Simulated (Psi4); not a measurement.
Run report: KI (charge +1), energy and gradient calculation

The run: energy and gradient calculation of KI (Potassium Iodide), charge +1, multiplicity 2. Method and program: revPBE/def2-TZVPPD, UKS (Psi4 1.11).

The run did not end well. The geometry is that of the parent species in another charge or spin state.

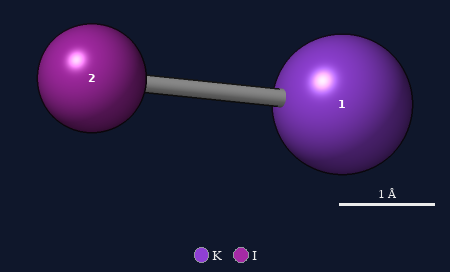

The structure (ball-and-stick view, seen at a tilt; atoms are numbered from 1 in the order of the input). Sticks mark near contacts.

Input file (job.in):
```
memory 1600 mb

molecule {
  1 2
  K      0.000000     0.000000     0.000000
  I      0.000000     0.000000     3.047844
  units angstrom
  symmetry c1
}

set globals {
  reference            uks
  puream               true
  e_convergence        1e-09
  d_convergence        1e-08
  scf_type             pk
  dft_radial_points    99
  dft_spherical_points 590
  maxiter              100
}

result, w = gradient('revpbe/def2-TZVPPD', return_wfn=True)
oeprop(w, 'QUADRUPOLE', 'DIPOLE', 'LOWDIN_CHARGES')
print_variables()
```

Machine: 1 thread of AMD EPYC (Zen 3), 32 GiB of memory available, shared host.

Launched with:
```bash
psi4 -i job.in -o job.out -n 1
```

The program's output:
```
Psi4 1.11 release

gradient() will perform analytic gradient computation.

   => Loading Basis Set <=

    Name: DEF2-TZVPPD
    Role: ORBITAL
    Keyword: BASIS

    !!!  WARNING: ECP capability is in beta. Please check occupations closely.  !!!

         ---------------------------------------------------------
                                   SCF
                              UKS Reference
                        1 Threads,   1525 MiB Core
         ---------------------------------------------------------

  ==> Geometry <==

    Molecular point group: c1
    Full point group: C_inf_v

    Geometry (in Angstrom), charge = 1, multiplicity = 2:

       Center              X                  Y                   Z               Mass
    ------------   -----------------  -----------------  -----------------  -----------------
         K            0.000000000000     0.000000000000    -2.331882082605    38.963706486400
         I            0.000000000000     0.000000000000     0.715961917395   126.904471900000

  Running in c1 symmetry.

  Rotational constants: A = ************  B =      0.06087  C =      0.06087 [cm^-1]
  Rotational constants: A = ************  B =   1824.97793  C =   1824.97793 [MHz]
  Nuclear repulsion =   82.471141918106710

  Charge       = 1
  Multiplicity = 2
  Electrons    = 43
  Nalpha       = 22
  Nbeta        = 21

  ==> Algorithm <==

  SCF Algorithm Type is PK.
  DIIS enabled.
  MOM disabled.
  Fractional occupation disabled.
  Guess Type is SAD.
  Energy threshold   = 1.00e-09
  Density threshold  = 1.00e-08
  Integral threshold = 1.00e-12

  ==> Primary Basis <==

  Basis Set: DEF2-TZVPPD
    Blend: DEF2-TZVPPD
    Number of shells: 33
    Number of basis functions: 95
    Number of Cartesian functions: 108
    Spherical Harmonics?: true
    Max angular momentum: 3

  Core potential: DEF2-TZVPPD
    Number of shells: 4
    Number of ECP primitives: 29
    Number of ECP core electrons: 28
    Max angular momentum: 3

  ==> DFT Potential <==

   => LibXC <=

    Version 7.1.2

   => Composite Functional: REVPBE <=

    revPBE GGA Exchange-Correlation Functional

    Deriv               =              1
    GGA                 =           TRUE
    Meta                =          FALSE

    Exchange Hybrid     =          FALSE
    MP2 Hybrid          =          FALSE

   => Exchange Functionals <=

    1.0000   XC_GGA_X_PBE_R

   => Correlation Functionals <=

    1.0000     XC_GGA_C_PBE

   => LibXC Density Thresholds  <==

    XC_GGA_C_PBE:  1.00E-12
    XC_GGA_X_PBE_R:  1.00E-15

   => Molecular Quadrature <=

    Radial Scheme          =       TREUTLER
    Pruning Scheme         =           NONE
    Nuclear Scheme         =       TREUTLER

    Blocking Scheme        =         OCTREE
    BS radius alpha        =              1
    Pruning alpha          =              1
    Radial Points          =             99
    Spherical Points       =            590
    Total Points           =         111477
    Total Blocks           =           1052
    Max Points             =            254
    Max Functions          =             90
    Weights Tolerance      =       1.00E-15

  ==> Integral Setup <==

  Using in-core PK algorithm.
   Calculation information:
      Number of atoms:                   2
      Number of AO shells:              33
      Number of primitives:             66
      Number of atomic orbitals:       108
      Number of basis functions:        95

      Integral cutoff                 1.00e-12
      Number of threads:                 1

  Performing in-core PK
  Using 20798160 doubles for integral storage.
  We computed 143628 shell quartets total.
  Whereas there are 157641 unique shell quartets.

  ==> DiskJK: Disk-Based J/K Matrices <==

    J tasked:                  Yes
    K tasked:                   No
    wK tasked:                  No
    Memory [MiB]:              917
    Schwarz Cutoff:          1E-12

  Cached 100.0% of DFT collocation blocks in 0.221 [GiB].

  Minimum eigenvalue in the overlap matrix is 1.6382853824E-03.
  Reciprocal condition number of the overlap matrix is 3.6566279265E-04.
    Using symmetric orthogonalization.

  ==> Pre-Iterations <==

  SCF Guess: Superposition of Atomic Densities via on-the-fly atomic UHF (no occupation information).

   -------------------------
    Irrep   Nso     Nmo
   -------------------------
     A         95      95
   -------------------------
    Total      95      95
   -------------------------

  ==> Iterations <==

                        Total Energy        Delta E     RMS |[F,P]|

   @UKS iter SAD:  -895.44903448868854   -8.95449e+02   0.00000e+00
   @UKS iter   1:  -897.01030069818830   -1.56127e+00   9.78178e-03 ADIIS/DIIS
   @UKS iter   2:  -896.94125450670867    6.90462e-02   1.12064e-02 ADIIS/DIIS
   @UKS iter   3:  -897.36709658936911   -4.25842e-01   7.20094e-04 ADIIS/DIIS
   @UKS iter   4:  -897.36872466393015   -1.62807e-03   6.10087e-04 ADIIS/DIIS
   @UKS iter   5:  -897.36990398582805   -1.17932e-03   1.64378e-04 ADIIS/DIIS
   @UKS iter   6:  -897.36996389159049   -5.99058e-05   2.55479e-05 DIIS
   @UKS iter   7:  -897.36996709385198   -3.20226e-06   7.87509e-06 DIIS
   @UKS iter   8:  -897.36996747934700   -3.85495e-07   3.10669e-06 DIIS
   @UKS iter   9:  -897.36996756723136   -8.78844e-08   2.04833e-06 DIIS
[... 81 lines of further cycles ...]
   @UKS iter  91:  -897.36996768349604   -2.83046e-09   1.82805e-07 DIIS
   @UKS iter  92:  -897.36996768446113   -9.65088e-10   7.73844e-08 DIIS
   @UKS iter  93:  -897.36996768361848    8.42647e-10   1.08064e-06 DIIS
   @UKS iter  94:  -897.36996767105791    1.25606e-08   1.98132e-06 DIIS
   @UKS iter  95:  -897.36996767524181   -4.18390e-09   1.77185e-06 DIIS
   @UKS iter  96:  -897.36996768624294   -1.10011e-08   7.28549e-07 DIIS
   @UKS iter  97:  -897.36996769095151   -4.70857e-09   1.21884e-08 DIIS
   @UKS iter  98:  -897.36996716523743    5.25714e-07   9.72283e-06 DIIS
   @UKS iter  99:  -897.36996746410284   -2.98865e-07   6.43334e-06 DIIS
   @UKS iter 100:  -897.36996656738836    8.96714e-07   1.41602e-05 DIIS

PsiException: Could not converge SCF iterations in 100 iterations.

  Failed to converge.

psi4.driver.p4util.exceptions.SCFConvergenceError: Could not converge SCF iterations in 100 iterations.

Printing out the relevant lines from the Psithon --> Python processed input file:
    core.set_global_option("D_CONVERGENCE", 1e-08)
    core.set_global_option("SCF_TYPE", "pk")
    core.set_global_option("DFT_RADIAL_POINTS", 99)
    core.set_global_option("DFT_SPHERICAL_POINTS", 590)
    core.set_global_option("MAXITER", 100)
--> result, w = gradient('revpbe/def2-TZVPPD', return_wfn=True)
    oeprop(w, 'QUADRUPOLE', 'DIPOLE', 'LOWDIN_CHARGES')
    print_variables()

!-------------------------------------------------------!
!                                                       !
!  Could not converge SCF iterations in 100 iterations. !
!                                                       !
!-------------------------------------------------------!

    Psi4 run time: 0:00:47.54
```

What the run reported:

| quantity | value |
| --- | --- |
| outcome | not converged |
| wall time | 49 s |
| peak memory | 0.61 GiB |

Diagnosis:

The run did not converge: “Could not converge SCF iterations in 100 iterations.” Its last values are not results.
